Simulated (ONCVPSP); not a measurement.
# Au: pseudopotential generation

- system: gold (Au, Z = 79), core [Kr] 4d10 4f14, reference valence 5s2 5p6 5d9.5 (an ion of charge +1.5), valence charge 19.
- method: ONCV potential, LDA (Perdew-Zunger), scalar-relativistic, made with ONCVPSP 4.0.1

### Input
```
# ATOM AND REFERENCE CONFIGURATION
# atsym  z   nc   nv     iexc    psfile
  Au 79.00   10    3        3      upf
#
#   n    l    f
    1    0    2.00
    2    0    2.00
    2    1    6.00
    3    0    2.00
    3    1    6.00
    3    2   10.00
    4    0    2.00
    4    1    6.00
    4    2   10.00
    4    3   14.00
    5    0    2.00
    5    1    6.00
    5    2    9.50
#
# PSEUDOPOTENTIAL AND OPTIMIZATION
# lmax
    2
#
#   l,   rc,      ep,       ncon, nbas, qcut
    0    1.50    0.00    4    9    9.10
    1    1.00    0.00    4    7    9.60
    2    2.15    0.00    3    8    8.70
#
# LOCAL POTENTIAL
# lloc, lpopt,  rc(5),   dvloc0
    4    1    0.90    0.00
#
# VANDERBILT-KLEINMAN-BYLANDER PROJECTORs
# l, nproj, debl
    0    2    3.20
    1    1    1.00
    2    2    0.30
#
# MODEL CORE CHARGE
# icmod, fcfact, rcfact
    0    0.00    0.00
#
# LOG DERIVATIVE ANALYSIS
# epsh1, epsh2, depsh
   -6.00    5.00    0.04
#
# OUTPUT GRID
# rlmax, drl
    6.00    0.01
#
# TEST CONFIGURATIONS
# ncnf
    4
# nvcnf
#   n    l    f
    4
    5    0    2.00
    5    1    6.00
    5    2   10.00
    6    0    1.00
#
    3
    5    0    2.00
    5    1    6.00
    5    2   10.00
#
    3
    5    0    2.00
    5    1    6.00
    5    2    9.00
#
    3
    5    0    2.00
    5    1    6.00
    5    2    8.00
#
```

Command:
```bash
oncvpsp.x < Au.dat > Au.out
```

### Log (extracts)
```
ONCVPSP  (Optimized Norm-Conservinng Vanderbilt PSeudopotential)
scalar-relativistic version 4.0.1

#   n    l    f        energy (Ha)
    1    0    2.00    -2.9670906E+03
    2    0    2.00    -5.2400663E+02
    2    1    6.00    -4.5320469E+02
    3    0    2.00    -1.2408594E+02
    3    1    6.00    -1.0355545E+02
    3    2   10.00    -8.1602274E+01
    4    0    2.00    -2.7338482E+01
    4    1    6.00    -2.0605224E+01
    4    2   10.00    -1.2524429E+01
    4    3   14.00    -3.5470493E+00
    5    0    2.00    -4.5456669E+00
    5    1    6.00    -2.7540953E+00
    5    2    9.50    -7.8808028E-01

Reference configufation results
  iterations    24
  all-electron total energy (Ha)   -1.90006726D+04

Begin loop to  construct optimized pseudo wave functions
and semi-local pseudopoentials for all angular momenta

WARNING wellstate: moderately localized bound state found for n= 6 l=  0
WARNING scattering state with energy  0.05000000
WARNING will be used for the first projector

   Wellstate for l =  0  n =  7
     eigenvalue =   0.0500
     asymptotic potential =   0.5500
     half-point radius =  5.1168

Calculating optimized projector #   1

 for l=   0

    Fraction of norm inside rc  0.956513
    Optimizing pswf for qcut=   9.09 a_B^-1,  ecut=  41.35 Ha
    Residual kinetic energy error=  6.51D-07 Ha

    Energy error per electron        Cutoff
         Ha          eV             Ha
         0.01000     0.27211       22.96
         0.00100     0.02721       28.96
         0.00010     0.00272       33.54
         0.00001     0.00027       37.25

Calculating optimized projector #   2

 for l=   0

    Fraction of norm inside rc  0.040811
    Optimizing pswf for qcut=   9.09 a_B^-1,  ecut=  41.35 Ha
    Residual kinetic energy error=  6.71D-07 Ha

    Energy error per electron        Cutoff
         Ha          eV             Ha
         0.01000     0.27211       17.80
         0.00100     0.02721       25.97
         0.00010     0.00272       32.10
         0.00001     0.00027       36.66

Calculating optimized projector #   1

 for l=   1

    Fraction of norm inside rc  0.457260
    Optimizing pswf for qcut=   9.62 a_B^-1,  ecut=  46.28 Ha
    Residual kinetic energy error=  3.93D-04 Ha

    Energy error per electron        Cutoff
         Ha          eV             Ha
         0.01000     0.27211       34.52
         0.00100     0.02721       43.05
         0.00010     0.00272       67.06
         0.00001     0.00027      114.84

WARNING wellstate: negative energy specified for n= 6 l=  2
WARNING scattering state with energy  0.25000000
WARNING will be used for the first projector

   Wellstate for l =  2  n =  6
     eigenvalue =   0.2500
     asymptotic potential =   0.7500
     half-point radius =  3.6189

Calculating optimized projector #   1

 for l=   2

    Fraction of norm inside rc  0.847315
    Optimizing pswf for qcut=   8.71 a_B^-1,  ecut=  37.92 Ha
    Residual kinetic energy error=  2.66D-10 Ha

    Energy error per electron        Cutoff
         Ha          eV             Ha
         0.01000     0.27211       15.85
         0.00100     0.02721       20.40
         0.00010     0.00272       24.40
         0.00001     0.00027       27.78

Calculating optimized projector #   2

 for l=   2

    Fraction of norm inside rc  0.135652
    Optimizing pswf for qcut=   8.71 a_B^-1,  ecut=  37.92 Ha
    Residual kinetic energy error=  2.84D-10 Ha

    Energy error per electron        Cutoff
         Ha          eV             Ha
         0.01000     0.27211       14.22
         0.00100     0.02721       19.22
         0.00010     0.00272       23.52
         0.00001     0.00027       27.26

Construct Vanderbilt / Kleinmman-Bylander projectors

B matrix Hermiticity error, ll=   0
   1   2   -6.3455E-04

  Orthonormal projector coefficients  1.9148E+01  2.7991E+00

B matrix Hermiticity error, ll=   2
   1   2    1.3080E-04

  Orthonormal projector coefficients  9.0710E+00  1.4300E+00

Pseudoatom total energy -135.651525

Diagnostic tests using Vanderbilt-Kleinman-Bylander pseudopotentials
  1 or more projectors used as specified by nproj input data

   l    rcore       rmatch      e in        delta e   norm test  slope test

   0   1.5016372   1.5472302  -4.5456669   0.0000041   1.0002798   1.0002631
   0   1.5016372   1.5472302   0.0500000   0.0000432   1.0004055   1.0004055

   1   1.0057738   1.0363113  -2.7540953  -0.0000453   1.0000011   1.0000979

   2   2.1500268   2.2153062  -0.7880803   0.0000015   1.0001005   1.0001133
   2   2.1500268   2.2153062   0.2500000   0.0000175   1.0002501   1.0002501

 Testing for bound ghosts
   n   l    E NL Schr. Eq   E Basis Diag.   E Cutoff

   1   0       -4.545663       -4.545662    155.74

   2   1       -2.754141       -2.751499    151.61

   3   2       -0.788079       -0.788024     74.72

 Testing for highly-localized positive-energy ghosts
       l    <radius>/rc     E Basis Diag.   E Cutoff

       0        0.230970        3.806700    155.74  WARNING - GHOST(+)

Test configuration 0

   n   l     f        eae           eps        diff
   1   0  2.0000-2967.09062716
   2   0  2.0000 -524.00662649
   2   1  6.0000 -453.20469278
   3   0  2.0000 -124.08594251
   3   1  6.0000 -103.55544754
   3   2 10.0000  -81.60227365
   4   0  2.0000  -27.33848211
   4   1  6.0000  -20.60522418
   4   2 10.0000  -12.52442860
   4   3 14.0000   -3.54704931
   5   0  2.0000   -4.54566687   -4.54566272    4.15D-06
   5   1  6.0000   -2.75409533   -2.75414061   -4.53D-05
   5   2  9.5000   -0.78808028   -0.78807874    1.53D-06

    Total energies and differences
      AE_ref= -1.90006726D+04  AE_tst= -1.90006726D+04  dif=  0.00D+00
      PS_ref= -1.35651525D+02  PS_tst= -1.35651525D+02  dif=  1.14D-13
      PSP excitation error= -1.14D-13

Test configuration 1

   n   l     f        eae           eps        diff
   1   0  2.0000-2966.54040975
   2   0  2.0000 -523.45867087
   2   1  6.0000 -452.65668964
   3   0  2.0000 -123.53758367
   3   1  6.0000 -103.00708855
   3   2 10.0000  -81.05410526
   4   0  2.0000  -26.78981932
   4   1  6.0000  -20.05656294
   4   2 10.0000  -11.97583221
   4   3 14.0000   -2.99849556
   5   0  2.0000   -3.99759300   -3.99705649    5.37D-04
   5   1  6.0000   -2.20721679   -2.20706196    1.55D-04
   5   2 10.0000   -0.26154473   -0.26154905   -4.32D-06
   6   0  1.0000   -0.22381113   -0.22381928   -8.15D-06

    Total energies and differences
      AE_ref= -1.90006726D+04  AE_tst= -1.90013717D+04  dif= -6.99D-01
      PS_ref= -1.35651525D+02  PS_tst= -1.36350813D+02  dif= -6.99D-01
      PSP excitation error=  1.83D-04

Test configuration 2

   n   l     f        eae           eps        diff
   1   0  2.0000-2966.85533361
   2   0  2.0000 -523.77071946
   2   1  6.0000 -452.96881001
   3   0  2.0000 -123.85042650
   3   1  6.0000 -103.31993427
   3   2 10.0000  -81.36666109
   4   0  2.0000  -27.10313933
   4   1  6.0000  -20.36989216
   4   2 10.0000  -12.28909690
   4   3 14.0000   -3.31187214
   5   0  2.0000   -4.31248746   -4.31248063    6.83D-06
   5   1  6.0000   -2.52368121   -2.52372280   -4.16D-05
   5   2 10.0000   -0.57402831   -0.57405037   -2.21D-05

    Total energies and differences
      AE_ref= -1.90006726D+04  AE_tst= -1.90010125D+04  dif= -3.40D-01
      PS_ref= -1.35651525D+02  PS_tst= -1.35991474D+02  dif= -3.40D-01
      PSP excitation error=  4.78D-05

Test configuration 3

   n   l     f        eae           eps        diff
   1   0  2.0000-2967.34306174
   2   0  2.0000 -524.25979550
   2   1  6.0000 -453.45784256
   3   0  2.0000 -124.33839062
   3   1  6.0000 -103.80789220
   3   2 10.0000  -81.85487544
   4   0  2.0000  -27.59053290
   4   1  6.0000  -20.85724153
   4   2 10.0000  -12.77642350
   4   3 14.0000   -3.79878704
   5   0  2.0000   -4.79434899   -4.79437520   -2.62D-05
   5   1  6.0000   -2.99922131   -2.99925521   -3.39D-05
   5   2  9.0000   -1.01526059   -1.01520817    5.24D-05

    Total energies and differences
      AE_ref= -1.90006726D+04  AE_tst= -1.90002223D+04  dif=  4.50D-01
      PS_ref= -1.35651525D+02  PS_tst= -1.35201219D+02  dif=  4.50D-01
      PSP excitation error= -6.82D-05

Test configuration 4

   n   l     f        eae           eps        diff
   1   0  2.0000-2967.89357915
   2   0  2.0000 -524.81209096
   2   1  6.0000 -454.01012401
   3   0  2.0000 -124.88810369
   3   1  6.0000 -104.35759648
   3   2 10.0000  -82.40508686
   4   0  2.0000  -28.13865362
   4   1  6.0000  -21.40521276
   4   2 10.0000  -13.32426670
   4   3 14.0000   -4.34576778
   5   0  2.0000   -5.33170839   -5.33188411   -1.76D-04
   5   1  6.0000   -3.52716425   -3.52710680    5.75D-05
   5   2  8.0000   -1.50366581   -1.50340097    2.65D-04

    Total energies and differences
      AE_ref= -1.90006726D+04  AE_tst= -1.89989667D+04  dif=  1.71D+00
      PS_ref= -1.35651525D+02  PS_tst= -1.33945448D+02  dif=  1.71D+00
      PSP excitation error= -2.18D-04
```

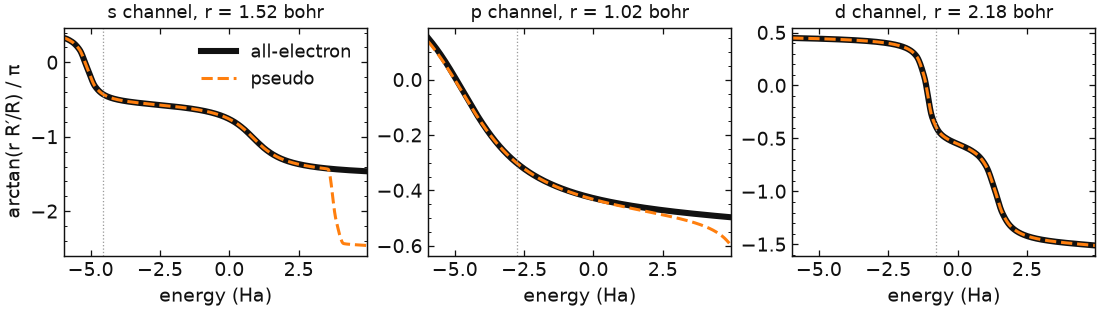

Fig. 1: Unwrapped phase arctan(r R′/R) in units of π against energy, all-electron (solid) and pseudo (dashed); the pseudo phase is matched to the all-electron one at the reference energy. Here R(r) is the radial function. The dotted line marks the reference energy of the channel. Not drawn: f: not judged.

- Poles, where the radial function vanishes at the test radius: s: all-electron at -4.0 Ha, pseudo at -4.0 and 3.8 Ha; p: all-electron at no energy in the range, pseudo at 3.0 Ha; d: all-electron at -0.4 and 4.5 Ha, pseudo at -0.4 and 4.5 Ha.
- Ghost states: Going away from the reference energies, the phases part by more than π/2 in: s at about 3.8 Ha (above its reference energy, pseudo phase lower, at the flagged ghost). Such a step is either a state that only one of the two atoms has or an ordinary level shifted in energy. The separate test gives: no bound ghost flagged; GHOST(+) flagged for s at 103.6 eV.
- Range over which the phases agree within 0.05 rad: s: up to about 3.6 Ha; p: up to about 2.4 Ha; d: over the whole range drawn.

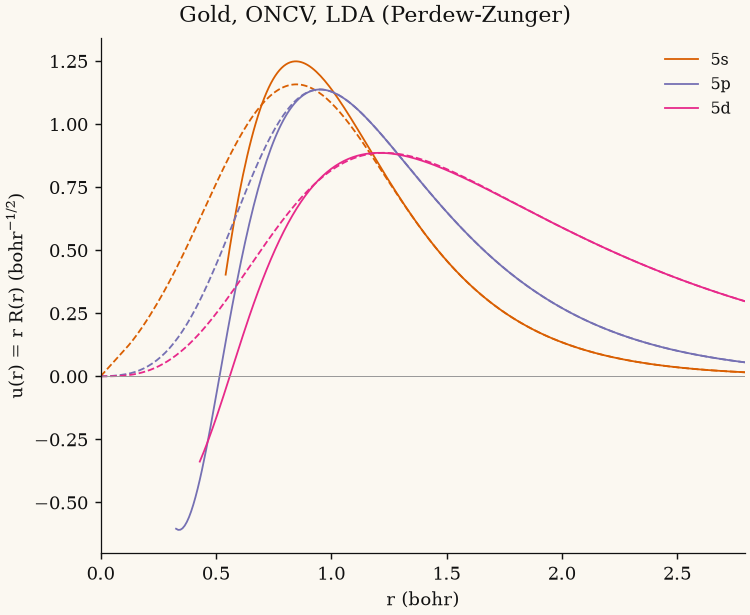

Fig. 2: Pseudo-waves (dashed) against the all-electron radial functions (solid). The innermost oscillations of some all-electron curves aren't drawn. Reference configuration 5s2 5p6 5d9.5.

- Matching radii: 5s at 1.50 bohr; 5p at 1.00 bohr; 5d at 2.15 bohr. The curves merge smoothly, so the plot gives these only roughly.
- Nodes of the pseudo-waves: 5s has no node; 5p has no node; 5d has no node.

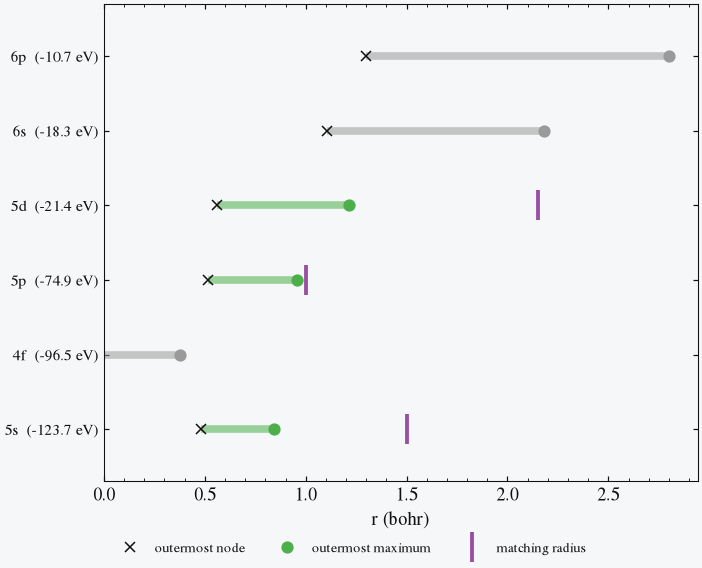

Fig. 3: Outer shells of the all-electron reference atom: each bar runs from the outermost node (or the nucleus) to the outermost maximum of u(r); the tick is the radius chosen for the pseudo-wave. Shells without a tick have no pseudo-wave of their own. Levels, nodes and maxima are from ld1.x, scalar-relativistic.

- Radii against the shells: 5s: 1.50 bohr, outside the maximum; 5p: 1.00 bohr, outside the maximum; 5d: 2.15 bohr, outside the maximum.

### Summary

- outcome: generated
- cutoffs needed: 43 Ha and 67 Ha (the cutoffs at which the residual kinetic energy of the hardest occupied pseudo-wave falls to 1 and 0.1 mHa per electron)
- ghost test: no bound ghost flagged; GHOST(+) flagged for s at 103.6 eV
- largest excitation error: -5.9 meV (all-electron minus pseudo) for 5s2 5p6 5d8, out of 4 test configurations
- range over which the phases arctan(r R′/R) at the test radius agree within 0.05 rad (a looser test near the poles than one of phase shifts): s: up to about 3.6 Ha; p: up to about 2.4 Ha; d: over the whole range computed; f: not judged, local potential alone
- hardware: 1 CPU thread, shared host
- wall time: 3.9 s

### Remarks

Warnings of the program, in the generation or the tests: wellstate: moderately localized bound state found for n= 6 l= 0; wellstate: negative energy specified for n= 6 l= 2.
